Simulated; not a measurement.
**Wannier-function calculation of LaBi**

- system: LaBi (Pm-3m, 2 atoms in the cell)
- method: maximally localised Wannier functions of PBE bands, plane waves, PAW, no spin polarisation

The structure was built on a prototype by a generator. The geometry comes from this level: r2SCAN. It belongs to a series of runs on one base structure; here: metal d and anion p. Figures and captions count atoms from 1; the log counts them from 0 in places.

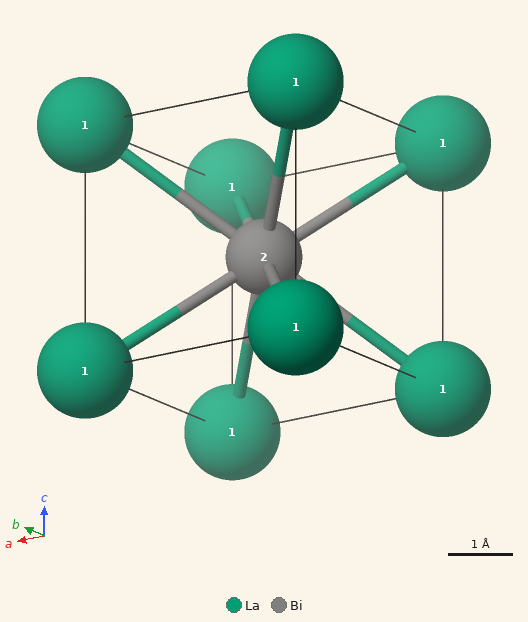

*The structure as given in the input (ball-and-stick view of the cell of the calculation, seen at an oblique angle; atoms are numbered from 1 in the order of the input). An atom can appear more than once, as a periodic image.*

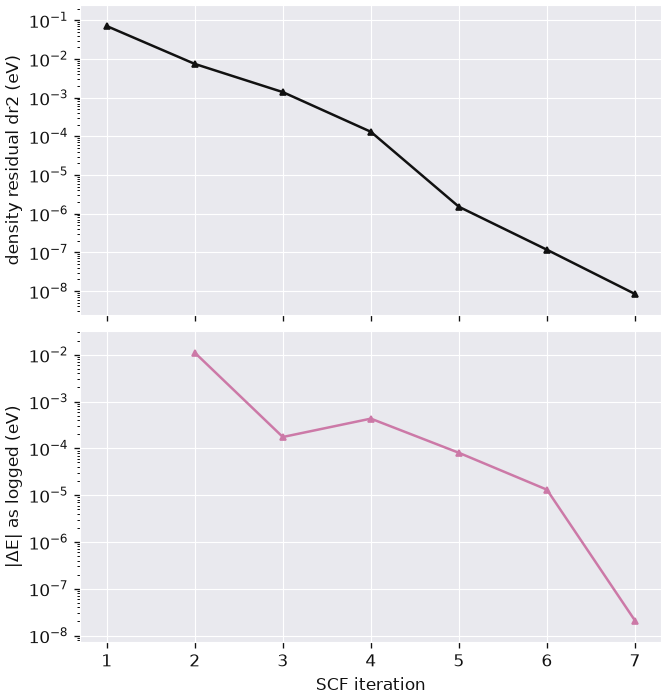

*Convergence of the self-consistent field: density residual dr2 and size of the energy change against the SCF iteration.*

The residual falls at every step.

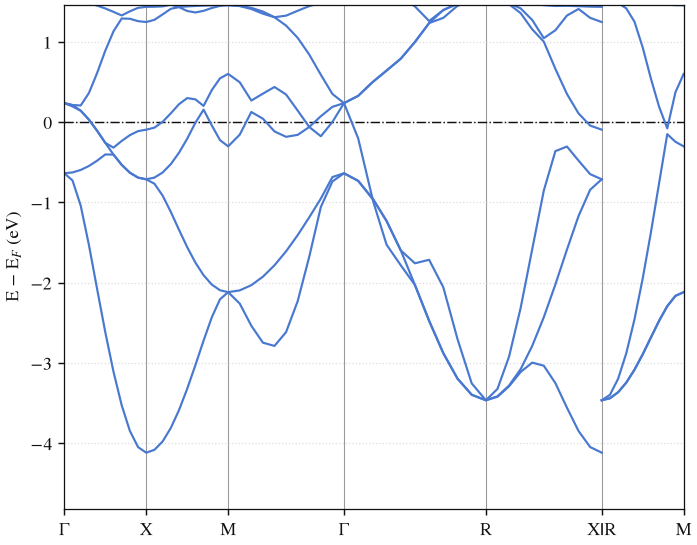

*Band structure along Γ–X–M–Γ–R–X|R–M, with energies from the Fermi level.*

Bands cross the Fermi level: a metal at this level of theory.

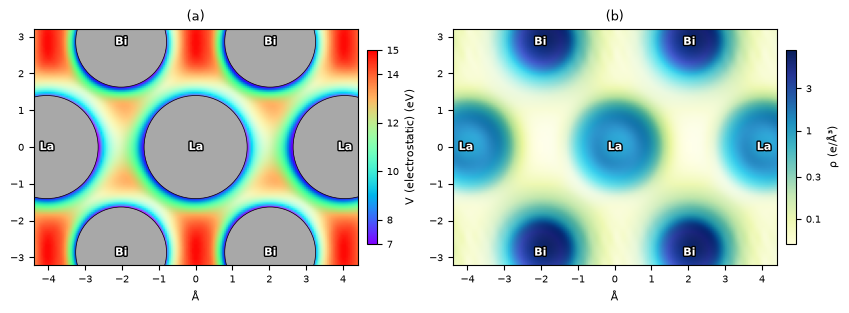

*(a) electrostatic potential energy of an electron; (b) valence electron density on the (101̄) plane of the conventional cell. Grey discs, where drawn, cover atomic cores.*

La–Bi (3.51 Å): the density is about 0.14 e/Å³ at the midpoint. Away from the nuclei the density in this plane falls to 0.05 e/Å³ at its lowest. Outside the cores the potential energy rises away from the atoms and is highest about 2.0 Å from the nearest atoms; outside the discs it spans about 8 eV, and its zero is arbitrary. The fields are those of the smooth PAW valence density.

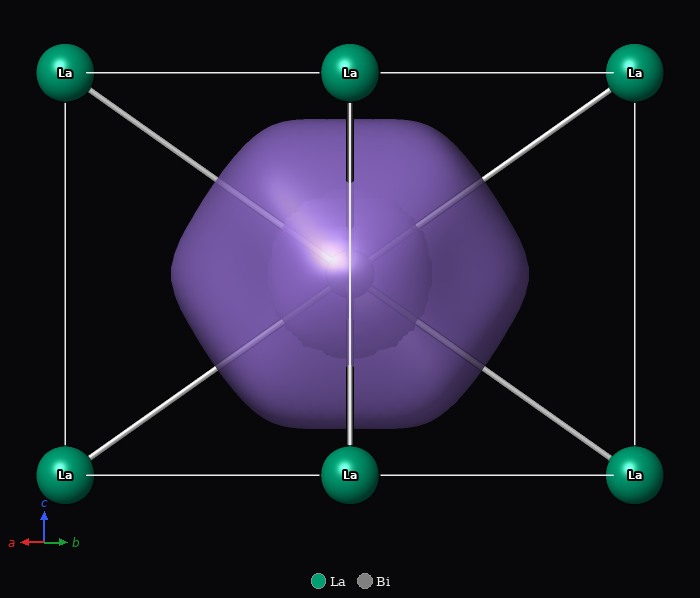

*Isosurface of the ELF at 0.4 (purple), seen along [110]. Only the valence region is drawn (cores and ρ < 0.01 e/Å³ removed). Sticks mark near contacts. The outline is the cell set on symmetry axes.*

Values along the shortest contacts: La–Bi (3.51 Å): the ELF peaks at about 0.55 in the valence shell of Bi, 1.4 Å from its nucleus, and drops to about 0.15 between the two atoms.

The input that produced these results follows, with the program's output.

The input:
```yaml
crystal:
  lattice:
    - [4.0486208702, 0.0, 0.0]
    - [0.0, 4.0486208702, 0.0]
    - [0.0, 0.0, 4.0486208702]
  atoms:
    - { symbol: La, position: [0.0, 0.0, 0.0] }
    - { symbol: Bi, position: [0.5, 0.5, 0.5] }
kpoints:
  mp_grid: { grid: [6, 6, 6] }
  band_path:
    path:
      - [[0.0, 0.0, 0.0], [-2.651844423638e-71, 0.5, 2.973126538196e-36], [0.5, 0.5, -1.486563269098e-35], [0.0, 0.0, 0.0], [0.5, 0.5, 0.5], [-2.651844423638e-71, 0.5, 2.973126538196e-36]]
      - [[0.5, 0.5, 0.5], [0.5, 0.5, -1.486563269098e-35]]
    npoints: 10
hamiltonian:
  xc: pbe
scf:
  occupations: { method: fermi_dirac, width: 0.02 }
  n_extra_bands: 6
output:
  forces: false
  stress: false
  eigenvalues: true
  wannier:
    kmesh: [4, 4, 4]
    projections: [{ species: La, l: d, shell: 5 }, { species: Bi, l: p, shell: 6 }]
    minimise: true
    write_hr: true
    conv_tol: 1.0e-08
    max_iter: 3000
  write_density: true
  write_potential: true
  elf: true
  volumetric_format: npy
```

File wannier.win:
```
! dft wannier90 interface
! projections by site (counted from 0) and shell: 0 5D, 1 6P
! states of the run's bands (counted from 1): combinations of 11-28
! their least projectability: 0.5317
num_bands = 8
num_wann  = 8
num_iter  = 2000
conv_tol = 1e-8
conv_window = 5
guiding_centres = true
write_hr = true

begin unit_cell_cart
Ang
             4.0486208702                      0.0                      0.0
                      0.0             4.0486208702                      0.0
                      0.0                      0.0             4.0486208702
end unit_cell_cart

begin atoms_frac
La                       0.0                      0.0                      0.0
Bi                       0.5                      0.5                      0.5
end atoms_frac

mp_grid = 4 4 4
```

Launch command:
```bash
dft run input.yaml --threads 4 --pin off --max-ram 3686MiB --backend cpu --events-out ev --progress --plain --runs-dir out
```

What the program printed:
```
La: projections on atomic orbitals take those of the free atom [Kr 4d10] 4f0 5s2 5p6 5d1 6s2, of charge +0.00 (hamiltonian.pseudopotentials.projection_atoms); the dataset's partial waves leave at most 1.9e-5 of an orbital's norm unspanned inside its sphere
scf.n_extra_bands = 6 over 13 filled bands (N_el = 26.0): the run solves 19 bands
Engine: dft, aarch64-unknown-linux-gnu
Pseudopotentials: kind: paw
Pseudopotential: La, paw, valence charge 11, recommended cutoff 420 eV (normal), La.paw
Pseudopotential: Bi, paw, valence charge 15, recommended cutoff 420 eV (normal), Bi.paw
Functional definition: PBE
  parameter kappa = 0.804
  parameter beta = 0.06672455060314922
  exchange = pbe_x(kappa = kappa, mu = beta*pi^2/3)
  correlation = pbe_c(beta = beta)
Crystal: 2 atoms, lattice volume = 66.362 Å³
Basis set: ecut = 420 eV, 1309 PW (Γ)
Bands: 19, of which v1, the nominal top of the filled ones, is band 13 counted from 1 (12 counted from 0)
Symmetry: 48 space group operations
Space group: Pm-3m (ITA 221), of the structure as read, at distance tolerance 4.0e-5 Å
k-points: 20 of 216
Non-local potential: La, projectors of the file, l = 0: 3, l = 1: 2, l = 2: 2, l = 3: 3
Non-local potential: Bi, projectors of the file, l = 0: 2, l = 1: 2, l = 2: 2, l = 3: 2
PAW form: soft (Blöchl's): semilocal exchange-correlation on the pseudo side does not see the compensation charge
PAW one-centre angular grid: La, 590 points (default); XC on 64 Gauss nodes
PAW one-centre angular grid: Bi, 590 points (default); XC on 64 Gauss nodes
Initial density: superposition of atomic densities (neutral atoms: chi_scale 0, normalization atom), corrected by the library's trained network
Initial wavefunctions: pseudopotential atomic-orbital guess
Functional: x = pbe(κ = 0.804, μ = 0.2195149727645171), c = pbe(β = 0.06672455060314922)
SCF iter   1: F=—  HF=-18648.318270 eV  |F-HF|=—  |Δ(HF+E_count)|=         —  Δρ=7.08e-3  dr2=7.09e-2  ethr=1.77e-3  ⟨swp⟩=5.2  Hψ=1568  notcnv=0
preconditioner: auto → Resta (q_TF=auto, 2.334 Å⁻¹)  ε∞=2.9  [insulator: Δε(μ)=0.083 eV  Ē_g=16.106 eV  σ=0.020 eV  W_gap=0.76  n_scr=18 (ndim 8)  ℏωp=22.3 eV  f_vac=0.000  D(μ)=1.66/eV (n_scr^D=6)  ε∞_Penn≈2.9]
SCF iter   2: F=—  HF=-18648.307165 eV  |F-HF|=—  |Δ(HF+E_count)|=   1.11e-2  Δρ=3.35e-3  dr2=7.45e-3  ethr=2.73e-4  ⟨swp⟩=2.2  Hψ=626  notcnv=0  defer=6
preconditioner: auto → Kerker (q_TF=auto, 2.334 Å⁻¹)  [metal: Δε(μ)=0.026 eV  Ē_g=15.950 eV  σ=0.020 eV  W_gap=0.31  n_scr=18 (ndim 8)  ℏωp=22.3 eV  f_vac=0.000  D(μ)=3.60/eV (n_scr^D=32)]
SCF iter   3: F=—  HF=-18648.307340 eV  |F-HF|=—  |Δ(HF+E_count)|=   1.75e-4  Δρ=1.41e-3  dr2=1.39e-3  ethr=2.87e-5  ⟨swp⟩=2.5  Hψ=695  notcnv=0  defer=16
SCF iter   4: F=—  HF=-18648.307772 eV  |F-HF|=—  |Δ(HF+E_count)|=   4.32e-4  Δρ=4.38e-4  dr2=1.31e-4  ethr=5.36e-6  ⟨swp⟩=2.1  Hψ=577  notcnv=0  defer=16
SCF iter   5: F=—  HF=-18648.307852 eV  |F-HF|=—  |Δ(HF+E_count)|=   8.04e-5  Δρ=5.44e-5  dr2=1.51e-6  ethr=5.02e-7  ⟨swp⟩=2.2  Hψ=559  notcnv=0  defer=16
SCF iter   6: F=—  HF=-18648.307865 eV  |F-HF|=—  |Δ(HF+E_count)|=   1.31e-5  Δρ=1.26e-5  dr2=1.17e-7  ethr=5.82e-9  ⟨swp⟩=2.0  Hψ=631  notcnv=0  defer=16
SCF iter   7: F=-18648.307865 eV  HF=-18648.307865 eV  |F-HF|=2.12e-9  |Δ(HF+E_count)|=   2.09e-8  Δρ=3.70e-6  dr2=8.41e-9  ethr=3.85e-10  ⟨swp⟩=6.0  Hψ=1268  notcnv=0
SCF 1 converged in 7 iterations: F = -18648.307865 eV  dr2 = 8.41e-9
  greatest PAW one-centre occupation: 0.987 electrons in one spin orbital (limit 2), on the Bi atom at site 1 (counted from 0), in its partial waves of l = 2
NSCF: frozen V_eff on 62 k-points
NSCF: frozen V_eff on 13 k-points
the Wannier pass solved 13 of the 64 points of its mesh, and has the states at the others by symmetry: states obtained by the crystal's operations at points that were solved too leave a residual of 5.62e-13 eV (read by the count's bands and the next), within 4.17e-6 eV
NSCF: frozen V_eff on 13 k-points
the Wannier pass solved 13 of the 64 points of its mesh, and has the states at the others by symmetry: states obtained by the crystal's operations at points that were solved too leave a residual of 5.70e-13 eV (read by the count's bands and the next), within 4.17e-6 eV
NSCF: frozen V_eff on 13 k-points
the Wannier pass solved 13 of the 64 points of its mesh, and has the states at the others by symmetry: states obtained by the crystal's operations at points that were solved too leave a residual of 1.03e-12 eV (read by the count's bands and the next), within 4.17e-6 eV
SCF converged after 7 iterations
Free energy (F): -18648.307865 eV
Harris-Foulkes:  -18648.307865 eV  (|F-HF|=2.12e-9)
Internal energy: -18648.303430 eV  (E = F + TS)
E sigma→0 (E₀):  -18648.305648 eV
Entropy (-TS):   -0.004435 eV (-2.218 meV/atom)
Fermi energy:    11.690680 eV
--- Per-component energies (eV) ---
  E_band       = -113.942373
  E_kinetic    = 495.129269
  E_local      = -1799.906800  (includes V_loc(G=0)·N_el)
  E_nonlocal   = 654.598043
  E_hartree    = 589.280359
  E_xc         = -289.788245
  E_vxc        = -291.027602  (∫ρ·V_xc dr)
  E_paw        = -16081.193105  (= ΣΔE_a)
  E_vpaw       = -351.294009  (= ΣTr[D̂ρ^β])
  E_aug_tail   = -0.000444  (compensation charges beyond the density's cutoff)
  E_ewald      = -2216.422507
  E_smearing   = -0.004435  (= −TS)
  E_closure    = -0.000000  (closes the sum)
  Σ components = -18648.307865   (vs F -18648.307865, Δ=0.00e0)
--- Band table (eV; the first three rows and the last of 20) ---
  k-point 0: bands = ["-21.4630", "-10.2723", "-10.2723", "-10.2627", "-10.2627", "-10.2627", "-5.0075", "-5.0075", "-5.0075", "0.6593", "11.0539", "11.0539", "11.9274", "11.9274", "11.9274", "13.2079", "13.2079", "13.2079", "13.3692"]
  k-point 1: bands = ["-21.4560", "-10.2719", "-10.2669", "-10.2669", "-10.2638", "-10.2624", "-5.1397", "-4.9913", "-4.9913", "0.8931", "9.9810", "11.1646", "11.6781", "11.6781", "12.1286", "13.1623", "13.2125", "13.2125", "13.3578"]
  k-point 2: bands = ["-21.4419", "-10.2754", "-10.2754", "-10.2710", "-10.2618", "-10.2467", "-5.3851", "-4.9587", "-4.9587", "1.4035", "8.2947", "11.1988", "11.1988", "11.4290", "12.9370", "13.0341", "13.2291", "13.2291", "13.3360"]
  k-point 19: bands = ["-21.3830", "-10.2975", "-10.2975", "-10.2975", "-10.2164", "-10.2164", "-5.2555", "-5.2555", "-5.2555", "2.2896", "8.2266", "8.2266", "8.2266", "13.2086", "13.2086", "13.2086", "13.4243", "13.4243", "13.4243"]
Wannier search: line search 1 of at most 3000: gauge-dependent spread (as the search counts it) 2.1598959 Å², largest recent change 4.4e-1 Å² and fall left 1.7e-3 Å² against conv_tol 1.0e-8 Å², 0 stops escaped
```

File rho_z.tsv:
```
# z_ang	rho[e/angstrom^3]
# format = dft-planar-average/11
# lattice	4.048620870	0.000000000	0.000000000
# lattice	0.000000000	4.048620870	0.000000000
# lattice	0.000000000	0.000000000	4.048620870
# sites	2
# site	57	0.000000000	0.000000000	0.000000000
# site	83	2.024310435	2.024310435	2.024310435
0.000000	3.854988e-1
0.134954	3.821982e-1
0.269908	3.719917e-1
0.404862	3.534496e-1
0.539816	3.245487e-1
0.674770	2.870579e-1
0.809724	2.492861e-1
0.944678	2.238294e-1
1.079632	2.198152e-1
1.214586	2.469676e-1
1.349540	3.168612e-1
1.484494	4.225369e-1
1.619448	5.408045e-1
1.754402	6.475715e-1
1.889356	7.223594e-1
2.024310	7.496095e-1
2.159264	7.223594e-1
2.294218	6.475715e-1
2.429173	5.408045e-1
2.564127	4.225369e-1
2.699081	3.168612e-1
2.834035	2.469676e-1
2.968989	2.198152e-1
3.103943	2.238294e-1
3.238897	2.492861e-1
3.373851	2.870579e-1
3.508805	3.245487e-1
3.643759	3.534496e-1
3.778713	3.719917e-1
3.913667	3.821982e-1
```

File wannier.spreads.toml:
```
omega_i_ang2 = 30.69268060851678
omega_d_ang2 = 0.00000000000000000000000003643087458754378
omega_od_ang2 = 2.157525456064154
omega_total_ang2 = 32.85020606458094
least_projectability = 0.5317209913242725
b_vectors_match_mmn = true
n_iter = 9
converged = true
rejected_fitted_steps = 0

[[wannier]]
r = [2.0243104350999994, 2.0243104351000007, 2.0243104351000007]
spread = 3.6143484596492446

[[wannier]]
r = [2.0243104351000034, 2.0243104351, 2.0243104351000016]
spread = 3.6198093854948823

[[wannier]]
r = [2.024310435099999, 2.024310435100003, 2.024310435100003]
spread = 3.619809385547116

[[wannier]]
r = [0.00000000000000052722674928611735, 0.0000000000000005902268580094399, -0.0000000000000007872814969816994]
spread = 4.172858011071995

[[wannier]]
r = [-0.000000000000003731590189752892, 0.0000000000000030490228865571644, -0.0000000000000004654795320797059]
spread = 4.174435251071591

[[wannier]]
r = [-0.00000000000002147025999436386, 0.0000000000000013010599333324079, -0.00000000000000077561229728435755]
spread = 4.549608619626357

[[wannier]]
r = [-0.000000000000006574177161903952, -0.000000000000014435971224063128, -0.000000000000013274718582730352]
spread = 4.549668475906946

[[wannier]]
r = [-0.000000000000010083171572522179, -0.0000000000000016178884974335196, 0.000000000000007099185533010923]
spread = 4.549668476212564

[[curvature_check]]
after_line_search = 9
omega_tilde_before_ang2 = 2.157525456064154
krylov_steps = 27
lowest_ritz_value_ang2 = 5.508465890103986e-6
residual_ang2 = 3.8735855874479143e-14
settled = true
outcome = "no-negative-curvature"
```

Results in brief:

- outcome: converged
- space group (tolerance 0.01 Å): Pm-3m (221)
- electrons treated: 26
- free energy: −18648.3079 eV
- total spread of the Wannier functions: 32.850 Å²
- Fermi energy: 11.691 eV
- band gap: none (metallic)
- hardware: 4 threads of Arm Neoverse V1, 112 GiB of memory available, shared host
- wall time: 3.2 s (CPU time 11 s)
- peak memory: 0.35 GiB

Warnings of the run: the eigensolver left some states unconverged. Spin–orbit coupling is left out, which matters for Bi.
